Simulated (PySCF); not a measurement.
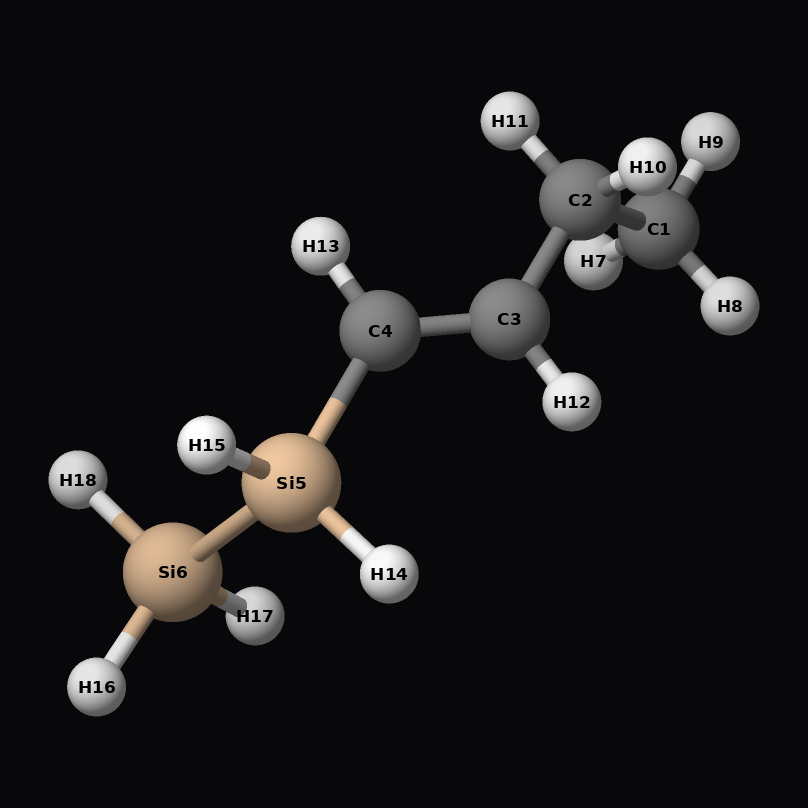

The computed structure is the end point of a GFN2-xTB optimisation. No frequency run is at hand to confirm it as a minimum. Method: B3LYP/pcJ-1 indirect spin-spin coupling, non-relativistic, gas phase (PySCF 2.14.0). Isotopes: 13C, 1H, 29Si.

Give the spin–spin coupling constants of these pairs, with the number of bonds between them: C4/Si5, Si5/Si6, Si5/H14, Si5/H15, C3/Si5, C4/Si6, Si5/H16, Si5/H18, Si5/H13, Si5/H17, Si6/H15, C2/Si5, C3/Si6, Si5/H12.

```csv
pair,bonds apart,J (Hz)
"C4, Si5",1,−61.1
"Si5, Si6",1,85.6
"Si5, H14",1,−203.3
"Si5, H15",1,−201.9
"C3, Si5",2,−1.5
"C4, Si6",2,−3.1
"Si5, H16",2,−8.5
"Si5, H18",2,−7.5
"Si5, H13",2,−11.5
"Si5, H17",2,−7.8
"Si6, H15",2,−11.9
"C2, Si5",3,−9.0
"C3, Si6",3,−3.5
"Si5, H12",3,−11.2
```

The geometry is semi-empirical. Around Si such bond lengths and angles can be off by a tenth of an ångström or more and by several degrees, and values that hang on the shape move with them.

Time and hardware: the B3LYP/pcJ-1 indirect spin-spin coupling run behind this (18 atoms in its input) took 3.5 min on one thread of Arm Neoverse N1, with a peak memory of 1.2 GiB. The host was shared with other jobs.
